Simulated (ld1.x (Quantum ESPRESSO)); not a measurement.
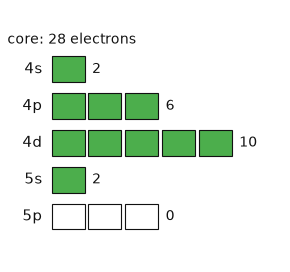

**Figure 1.** The valence shells of the reference configuration: a box for each of the 2l + 1 orbitals, shaded by the share of the shell that is filled, with the electron count at the right.

## Pseudopotential generation for Cd (part 1 of 2)

System: cadmium (Cd, Z = 48), core [Ar] 3d10, reference valence 4s2 4p6 4d10 5s2 5p0, valence charge 20.
Method: PAW potential, PBEsol, fully relativistic, made with ld1.x (Quantum ESPRESSO) 7.5.

## Output
```
     Program LD1 v.7.5
     --------------------------- All-electron run ----------------------------

     Cd
     dirac relativistic calculation

     atomic number is 48.00
     dft =PBESOL   lsd =0 sic =0 latt =0  beta=0.20 tr2=1.0E-14
     Exchange-correlation= PBESOL
                           (   1   4  10   8   0   0   0)
     mesh =1239 r(mesh) =  99.86297 a.u. xmin = -7.00 dx = 0.01250
     1 Ry =  13.60569312 eV, c = 137.03599908

     n l j   nl                  e(Ry)          e(Ha)          e(eV)
     Spin orbit split results
     1 0 0.5 1S 1( 2.00)     -1947.3528      -973.6764    -26495.0844
     2 0 0.5 2S 1( 2.00)      -289.0476      -144.5238     -3932.6925
     2 1 0.5 2P 1( 2.00)      -269.1260      -134.5630     -3661.6453
     2 1 1.5 2P 1( 4.00)      -254.9921      -127.4960     -3469.3440
     3 0 0.5 3S 1( 2.00)       -53.8576       -26.9288      -732.7703
     3 1 0.5 3P 1( 2.00)       -45.8745       -22.9373      -624.1549
     3 1 1.5 3P 1( 4.00)       -43.3504       -21.6752      -589.8117
     4 0 0.5 4S 1( 2.00)        -7.7718        -3.8859      -105.7408
     4 1 0.5 4P 1( 2.00)        -5.2108        -2.6054       -70.8964
     4 1 1.5 4P 1( 4.00)        -4.7809        -2.3904       -65.0471
     3 2 1.5 3D 1( 4.00)       -29.2116       -14.6058      -397.4440
     3 2 2.5 3D 1( 6.00)       -28.6985       -14.3492      -390.4624
     4 2 1.5 4D 1( 4.00)        -0.8930        -0.4465       -12.1497
     4 2 2.5 4D 1( 6.00)        -0.8417        -0.4208       -11.4517
     5 0 0.5 5S 1( 2.00)        -0.4189        -0.2095        -5.6998
     5 1 0.5 5P 1( 0.00)        -0.0934        -0.0467        -1.2709
     5 1 1.5 5P 1( 0.00)        -0.0800        -0.0400        -1.0887
     Averaged results
     1 0     1S 1( 2.00)     -1947.3528      -973.6764    -26495.0844
     2 0     2S 1( 2.00)      -289.0476      -144.5238     -3932.6925
     2 1     2P 1( 6.00)      -259.7034      -129.8517     -3533.4444
     3 0     3S 1( 2.00)       -53.8576       -26.9288      -732.7703
     3 1     3P 1( 6.00)       -44.1918       -22.0959      -601.2594
     4 0     4S 1( 2.00)        -7.7718        -3.8859      -105.7408
     4 1     4P 1( 6.00)        -4.9242        -2.4621       -66.9968
     3 2     3D 1(10.00)       -28.9037       -14.4519      -393.2551
     4 2     4D 1(10.00)        -0.8622        -0.4311       -11.7309
     5 0     5S 1( 2.00)        -0.4189        -0.2095        -5.6998
     5 1     5P 1( 0.00)        -0.0845        -0.0422        -1.1494

     final scf error:  7.0E-16 reached in  30 iterations

     Etot =  -11186.865147 Ry,   -5593.432573 Ha, -152205.054198 eV

     Ekin =   11730.160322 Ry,    5865.080161 Ha,  159596.961630 eV
     Encl =  -27147.945277 Ry,  -13573.972638 Ha, -369366.612358 eV
     Eh   =    4535.014186 Ry,    2267.507093 Ha,   61702.011323 eV
     Exc  =    -304.094378 Ry,    -152.047189 Ha,   -4137.414793 eV

     normalization and overlap integrals

     s(1S/1S) =  1.000000  <r> =   0.0304  <r2> =    0.0013  r(max) =   0.0196
     s(2S/2S) =  1.000000  <r> =   0.1313  <r2> =    0.0204  r(max) =   0.1112
     s(2P/2P) =  1.000000  <r> =   0.1112  <r2> =    0.0152  r(max) =   0.0866
     s(2P/2P) =  1.000000  <r> =   0.1164  <r2> =    0.0165  r(max) =   0.0899
     s(3S/3S) =  1.000000  <r> =   0.3583  <r2> =    0.1470  r(max) =   0.3259
     s(3P/3P) =  1.000000  <r> =   0.3496  <r2> =    0.1421  r(max) =   0.3100
     s(3P/3P) =  1.000000  <r> =   0.3606  <r2> =    0.1510  r(max) =   0.3218
     s(4S/4S) =  1.000000  <r> =   0.8790  <r2> =    0.8760  r(max) =   0.7916
     s(4P/4P) =  1.000000  <r> =   0.9391  <r2> =    1.0110  r(max) =   0.8322
     s(4P/4P) =  1.000000  <r> =   0.9704  <r2> =    1.0801  r(max) =   0.8533
     s(3D/3D) =  1.000000  <r> =   0.3328  <r2> =    0.1319  r(max) =   0.2635
     s(3D/3D) =  1.000000  <r> =   0.3363  <r2> =    0.1345  r(max) =   0.2668
     s(4D/4D) =  1.000000  <r> =   1.2786  <r2> =    1.9970  r(max) =   0.9790
     s(4D/4D) =  1.000000  <r> =   1.2997  <r2> =    2.0678  r(max) =   0.9913
     s(5S/5S) =  1.000000  <r> =   2.8799  <r2> =    9.6128  r(max) =   2.3194
     s(5P/5P) =  1.000000  <r> =   4.3387  <r2> =   22.8284  r(max) =   3.1702
     s(5P/5P) =  1.000000  <r> =   4.5849  <r2> =   25.5396  r(max) =   3.3328

     ------------------------ End of All-electron run ------------------------

     --------------------- Generating PAW atomic setup --------------------

      Generating local potential from pseudized AE potential:
      Matching radius rcloc =   1.3000

      Local pseudo, rcloc= 1.289 Estimated cut-off energy=    15.26 Ry

      Computing core charge for nlcc:

       r > 1.26 : true rho core
      Core charge pseudized with two Bessel functions
      Integrated core pseudo-charge :   0.19

     Fully relativistic calculation: |psi|^2

     Wfc 4S LC norm =  0.99952115 SC norm =  0.00047874 missing  0.00000010
     Speed at rcutus      0.496 a.u.,  v/c =  0.003623,  (v/c)^2 = -0.00001312

     Wfc 5S LC norm =  0.99995440 SC norm =  0.00004194 missing  0.00000366
     Speed at rcutus      0.744 a.u.,  v/c =  0.005431,  (v/c)^2 =  0.00002949

     Wfc 4P LC norm =  0.99958046 SC norm =  0.00041941 missing  0.00000012
     Speed at rcutus      0.671 a.u.,  v/c =  0.004899,  (v/c)^2 = -0.00002400

     Wfc 4P LC norm =  0.99960315 SC norm =  0.00039638 missing  0.00000047
     Speed at rcutus      0.626 a.u.,  v/c =  0.004569,  (v/c)^2 = -0.00002088

     Wfc 5P LC norm =  0.99998099 SC norm =  0.00001793 missing  0.00000108
     Speed at rcutus      0.333 a.u.,  v/c =  0.002427,  (v/c)^2 =  0.00000589

     Wfc 5P LC norm =  0.99998314 SC norm =  0.00001297 missing  0.00000389
     Speed at rcutus      0.271 a.u.,  v/c =  0.001975,  (v/c)^2 =  0.00000390

     Wfc 4D LC norm =  0.99975646 SC norm =  0.00024348 missing  0.00000006
     Speed at rcutus      0.910 a.u.,  v/c =  0.006642,  (v/c)^2 =  0.00004411

     Wfc 4D LC norm =  0.99976296 SC norm =  0.00023273 missing  0.00000431
     Speed at rcutus      0.932 a.u.,  v/c =  0.006800,  (v/c)^2 =  0.00004625
      Wfc-us  4S rcutus= 1.784  Estimated cut-off energy=    18.30 Ry
      Wfc-us  5S rcutus= 1.784  Estimated cut-off energy=    37.26 Ry
      Wfc-us  4P rcutus= 1.498  Estimated cut-off energy=    38.13 Ry
      Wfc-us  4P rcutus= 1.498  Estimated cut-off energy=    37.88 Ry
      Wfc-us  5P rcutus= 1.498  Estimated cut-off energy=    70.31 Ry
      Wfc-us  5P rcutus= 1.498  Estimated cut-off energy=    69.18 Ry
      Wfc-us  4D rcutus= 1.614  Estimated cut-off energy=    44.85 Ry
      Wfc-us  4D rcutus= 1.614  Estimated cut-off energy=    44.78 Ry
      Wfc-us  4D rcutus= 1.614  Estimated cut-off energy=    80.97 Ry
      Wfc-us  4D rcutus= 1.614  Estimated cut-off energy=    80.64 Ry

     Required augmentation: PSQ   radius:    1.800000

     Q pseudized with Bessel functions
     Expected ecutrho=     271.3266 due to l1=  1   l2=  2

     Estimated PAW energy = -601.578032 Ryd

     The PAW screened D coefficients
     3.34126     7.99228     0.00000     0.00000     0.00000     0.00000
     0.00000     0.00000     0.00000     0.00000
     7.99228     7.04670     0.00000     0.00000     0.00000     0.00000
     0.00000     0.00000     0.00000     0.00000
     0.00000     0.00000     0.56307     0.00000     1.17623     0.00000
     0.00000     0.00000     0.00000     0.00000
     0.00000     0.00000     0.00000     1.23825     0.00000     1.03082
     0.00000     0.00000     0.00000     0.00000
     0.00000     0.00000     1.17623     0.00000     0.33431     0.00000
     0.00000     0.00000     0.00000     0.00000
     0.00000     0.00000     0.00000     1.03082     0.00000     0.26860
     0.00000     0.00000     0.00000     0.00000
     0.00000     0.00000     0.00000     0.00000     0.00000     0.00000
    -0.52492     0.00000     0.38559     0.00000
     0.00000     0.00000     0.00000     0.00000     0.00000     0.00000
     0.00000    -0.46691     0.00000     0.38570
     0.00000     0.00000     0.00000     0.00000     0.00000     0.00000
     0.38559     0.00000    -1.77124     0.00000
     0.00000     0.00000     0.00000     0.00000     0.00000     0.00000
     0.00000     0.38570     0.00000    -1.56654

     The PAW descreened D coefficients (US)
     5.39389     0.49528     0.00000     0.00000     0.00000     0.00000
     0.00000     0.00000     0.00000     0.00000
     0.49528    -2.86316     0.00000     0.00000     0.00000     0.00000
     0.00000     0.00000     0.00000     0.00000
     0.00000     0.00000     3.76484     0.00000    -0.53874     0.00000
     0.00000     0.00000     0.00000     0.00000
     0.00000     0.00000     0.00000     2.62478     0.00000    -0.37238
     0.00000     0.00000     0.00000     0.00000
     0.00000     0.00000    -0.53874     0.00000    -1.02469     0.00000
     0.00000     0.00000     0.00000     0.00000
     0.00000     0.00000     0.00000    -0.37238     0.00000    -0.65639
     0.00000     0.00000     0.00000     0.00000
     0.00000     0.00000     0.00000     0.00000     0.00000     0.00000
     2.42141     0.00000     1.02295     0.00000
     0.00000     0.00000     0.00000     0.00000     0.00000     0.00000
     0.00000     2.26063     0.00000     1.02861
     0.00000     0.00000     0.00000     0.00000     0.00000     0.00000
     1.02295     0.00000    -5.12509     0.00000
     0.00000     0.00000     0.00000     0.00000     0.00000     0.00000
     0.00000     1.02861     0.00000    -4.80933

     ------------------- End of pseudopotential generation -------------------

     --------------------------- All-electron run ----------------------------

     Cd
     dirac relativistic calculation

     atomic number is 48.00
     dft = SLA  PW   PSX  PSC   lsd =0 sic =0 latt =0  beta=0.20 tr2=1.0E-14
     Exchange-correlation=  SLA  PW   PSX  PSC
                           (   1   4  10   8   0   0   0)
     mesh =1239 r(mesh) =  99.86297 a.u. xmin = -7.00 dx = 0.01250
     1 Ry =  13.60569312 eV, c = 137.03599908

     n l j   nl                  e(Ry)          e(Ha)          e(eV)
     Spin orbit split results
     1 0 0.5 1S 1( 2.00)     -1947.3528      -973.6764    -26495.0844
     2 0 0.5 2S 1( 2.00)      -289.0476      -144.5238     -3932.6925
     2 1 0.5 2P 1( 2.00)      -269.1260      -134.5630     -3661.6453
     2 1 1.5 2P 1( 4.00)      -254.9921      -127.4960     -3469.3440
     3 0 0.5 3S 1( 2.00)       -53.8576       -26.9288      -732.7703
     3 1 0.5 3P 1( 2.00)       -45.8745       -22.9373      -624.1549
     3 1 1.5 3P 1( 4.00)       -43.3504       -21.6752      -589.8117
     4 0 0.5 4S 1( 2.00)        -7.7718        -3.8859      -105.7408
     4 1 0.5 4P 1( 2.00)        -5.2108        -2.6054       -70.8964
     4 1 1.5 4P 1( 4.00)        -4.7809        -2.3904       -65.0471
     3 2 1.5 3D 1( 4.00)       -29.2116       -14.6058      -397.4440
     3 2 2.5 3D 1( 6.00)       -28.6985       -14.3492      -390.4624
     4 2 1.5 4D 1( 4.00)        -0.8930        -0.4465       -12.1497
     4 2 2.5 4D 1( 6.00)        -0.8417        -0.4208       -11.4517
     5 0 0.5 5S 1( 2.00)        -0.4189        -0.2095        -5.6998
     5 1 0.5 5P 1( 0.00)        -0.0934        -0.0467        -1.2709
     5 1 1.5 5P 1( 0.00)        -0.0800        -0.0400        -1.0887
     Averaged results
     1 0     1S 1( 2.00)     -1947.3528      -973.6764    -26495.0844
     2 0     2S 1( 2.00)      -289.0476      -144.5238     -3932.6925
     2 1     2P 1( 6.00)      -259.7034      -129.8517     -3533.4444
     3 0     3S 1( 2.00)       -53.8576       -26.9288      -732.7703
     3 1     3P 1( 6.00)       -44.1918       -22.0959      -601.2594
     4 0     4S 1( 2.00)        -7.7718        -3.8859      -105.7408
     4 1     4P 1( 6.00)        -4.9242        -2.4621       -66.9968
     3 2     3D 1(10.00)       -28.9037       -14.4519      -393.2551
     4 2     4D 1(10.00)        -0.8622        -0.4311       -11.7309
     5 0     5S 1( 2.00)        -0.4189        -0.2095        -5.6998
     5 1     5P 1( 0.00)        -0.0845        -0.0422        -1.1494

     final scf error:  7.0E-16 reached in  30 iterations

     Etot =  -11186.865147 Ry,   -5593.432573 Ha, -152205.054198 eV

     Ekin =   11730.160322 Ry,    5865.080161 Ha,  159596.961630 eV
     Encl =  -27147.945277 Ry,  -13573.972638 Ha, -369366.612358 eV
     Eh   =    4535.014186 Ry,    2267.507093 Ha,   61702.011323 eV
     Exc  =    -304.094378 Ry,    -152.047189 Ha,   -4137.414793 eV

     normalization and overlap integrals

     s(1S/1S) =  1.000000  <r> =   0.0304  <r2> =    0.0013  r(max) =   0.0196
     s(2S/2S) =  1.000000  <r> =   0.1313  <r2> =    0.0204  r(max) =   0.1112
     s(2P/2P) =  1.000000  <r> =   0.1112  <r2> =    0.0152  r(max) =   0.0866
     s(2P/2P) =  1.000000  <r> =   0.1164  <r2> =    0.0165  r(max) =   0.0899
     s(3S/3S) =  1.000000  <r> =   0.3583  <r2> =    0.1470  r(max) =   0.3259
     s(3P/3P) =  1.000000  <r> =   0.3496  <r2> =    0.1421  r(max) =   0.3100
     s(3P/3P) =  1.000000  <r> =   0.3606  <r2> =    0.1510  r(max) =   0.3218
     s(4S/4S) =  1.000000  <r> =   0.8790  <r2> =    0.8760  r(max) =   0.7916
     s(4P/4P) =  1.000000  <r> =   0.9391  <r2> =    1.0110  r(max) =   0.8322
     s(4P/4P) =  1.000000  <r> =   0.9704  <r2> =    1.0801  r(max) =   0.8533
     s(3D/3D) =  1.000000  <r> =   0.3328  <r2> =    0.1319  r(max) =   0.2635
     s(3D/3D) =  1.000000  <r> =   0.3363  <r2> =    0.1345  r(max) =   0.2668
     s(4D/4D) =  1.000000  <r> =   1.2786  <r2> =    1.9970  r(max) =   0.9790
     s(4D/4D) =  1.000000  <r> =   1.2997  <r2> =    2.0678  r(max) =   0.9913
     s(5S/5S) =  1.000000  <r> =   2.8799  <r2> =    9.6128  r(max) =   2.3194
     s(5P/5P) =  1.000000  <r> =   4.3387  <r2> =   22.8284  r(max) =   3.1702
     s(5P/5P) =  1.000000  <r> =   4.5849  <r2> =   25.5396  r(max) =   3.3328

     ------------------------ End of All-electron run ------------------------

     Computing logarithmic derivative in   1.95926
     Message from routine run_pseudo:
     Warning: convergence not achieved
     Computing logarithmic derivative in   1.95926
     Computing the partial wave expansion
     R is outside the sphere for l=    0 j= 0.50
     R is outside the sphere for l=    0 j= 0.50
     R is outside the sphere for l=    1 j= 0.50
     R is outside the sphere for l=    1 j= 0.50
     R is outside the sphere for l=    1 j= 1.50
     R is outside the sphere for l=    1 j= 1.50
     R is outside the sphere for l=    2 j= 1.50
     R is outside the sphere for l=    2 j= 1.50
     R is outside the sphere for l=    2 j= 2.50
     R is outside the sphere for l=    2 j= 2.50

     ---------------------- Testing the pseudopotential ----------------------

     Cd
     dirac relativistic calculation

     atomic number is 48.00   valence charge is 20.00
     dft = SLA  PW   PSX  PSC   lsd =0 sic =0 latt =0  beta=0.20 tr2=1.0E-14
     mesh =1239 r(mesh) =  99.86297 xmin = -7.00 dx = 0.01250

     n l  j  nl             e AE (Ry)       e PS (Ry)    De AE-PS (Ry)
     1 0 0.5 4S   1( 2.00)       -7.77180       -7.77181        0.00000
     2 1 0.5 4P   1( 2.00)       -5.21079       -5.21079        0.00000
     2 1 1.5 4P   1( 4.00)       -4.78087       -4.78088        0.00000
     3 2 1.5 4D   1( 4.00)       -0.89298       -0.89299        0.00000
     3 2 2.5 4D   1( 6.00)       -0.84168       -0.84169        0.00001
     2 0 0.5 5S   1( 2.00)       -0.41893       -0.41893        0.00000
     3 1 0.5 5P   1( 0.00)       -0.09341       -0.09340       -0.00001
     3 1 1.5 5P   1( 0.00)       -0.08002       -0.08002       -0.00000

     eps = 2.6E-11  iter =201

     Etot =  -11186.865147 Ry,   -5593.432573 Ha, -152205.054198 eV
     Etotps =  -601.578059 Ry,    -300.789029 Ha,   -8184.886457 eV

     Ekin =     449.944844 Ry,     224.972422 Ha,    6121.811471 eV
     Encl =   -1038.636976 Ry,    -519.318488 Ha,  -14131.375962 eV
     Ehrt =     291.208494 Ry,     145.604247 Ha,    3962.093399 eV
     Ecxc =    -304.094421 Ry,    -152.047210 Ha,   -4137.415366 eV
     (Ecc =      -0.134330 Ry,      -0.067165 Ha,      -1.827652 eV)

     ---------------------- End of pseudopotential test ----------------------
```

(Continued in part 2.) Outcome of the run: generated, with a spurious state above the valence levels.

Run time: the run behind this took 4.6 s of wall time on one thread (processor not recorded).
